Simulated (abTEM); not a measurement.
# Simulated microscope pictures of SiC along [001]

SiC in the hexagonal space group P6₃mc, with a = 3.100 Å and c = 10.151 Å. Multislice simulation (abTEM) with 200 keV electrons focused to a probe of 21 mrad half-angle, through 20 Å of crystal along [001], with the atoms at rest. The potential is that of free atoms plus the change by bonding from a PBE density from GPAW (a 550 eV cutoff and 7 × 7 × 2 k-points). The annular bright-field detector collects from 10 to 21 mrad. Columns that are equal by symmetry are averaged.

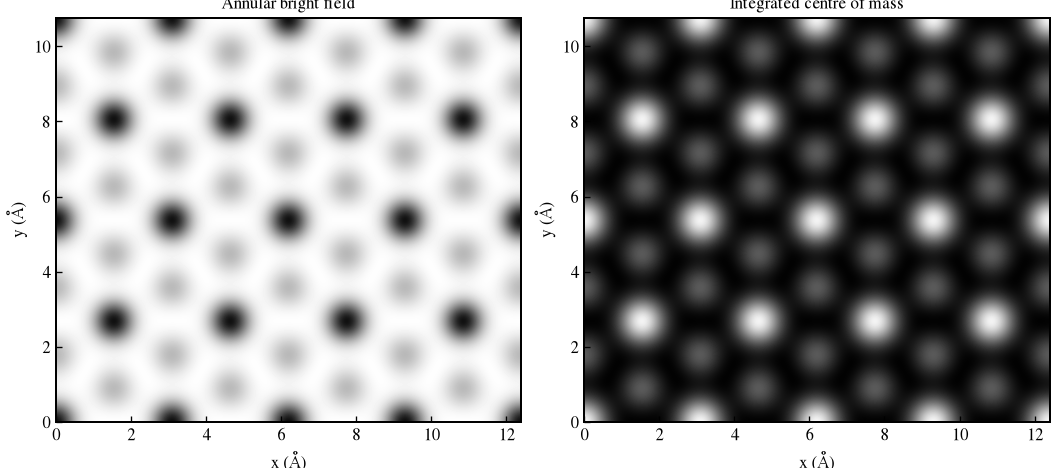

The right picture shows the integrated centre-of-mass signal, which is built from the deflection of the beam.

**The picture is made of Si/C (a) and Si/C (a) columns. Which are the darkest spots in the annular bright field?** The Si/C (a) columns, 14 % under the open gap; the others are 4 % under it at most.

**How far apart are neighbouring Si/C (a) columns in a horizontal row?** 3.10 Å.

The run (abTEM, STEM image, SiC) took 6.1 s on 1 thread of Arm Neoverse V2, shared host.
